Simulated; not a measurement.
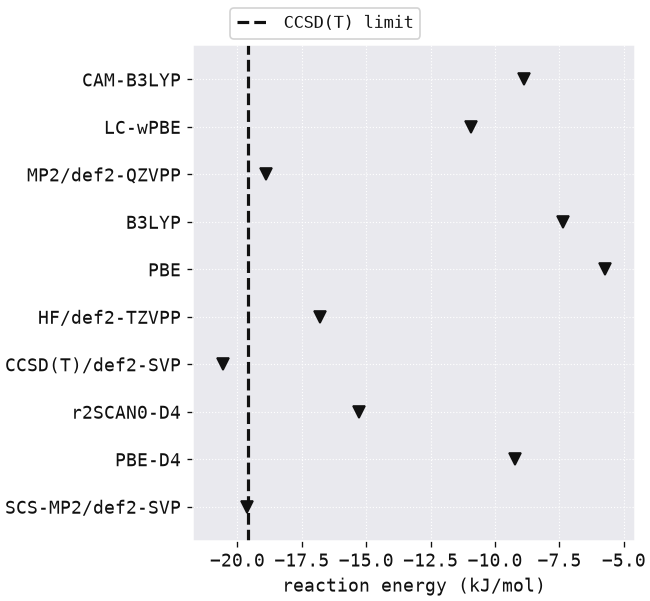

Electronic reaction energy of InH₃O₃ ([OH][In]([OH])[OH]) + SiH₄O (O[SiH3]) → InSiH₅O₃ ([OH][In]([OH])[O][SiH3]) + H₂O (O) (SMILES in brackets) at several levels (functionals in def2-TZVPP unless a basis is named), isolated molecules at PBE0-D4 triple-zeta geometries, minima by their frequencies, no zero-point or thermal terms. The line is frozen-core CCSD(T) at the basis limit (MP2 extrapolated from triple and quadruple zeta, plus CCSD(T) less MP2 in a smaller set). No dispersion term is added to CAM-B3LYP, LC-wPBE, B3LYP and PBE. The distance of MP2/def2-QZVPP, CCSD(T)/def2-SVP and SCS-MP2/def2-SVP to the limit includes basis error. Core potentials past Kr.

**Which level comes closest to the line (CCSD(T) limit), and which misses most?**

Closest SCS-MP2/def2-SVP (−19.6 kJ/mol), against −19.6 kJ/mol; farthest PBE (−5.7 kJ/mol).

**What range do the values span, the line included?**

From −20.6 kJ/mol (CCSD(T)/def2-SVP) to −5.7 kJ/mol (PBE).

Caveats: outer-core shells are correlated without core-valence functions, which makes the correlated values less sure; spin-orbit coupling is left out, and with In it can shift these values; one conformer of each flexible molecule.
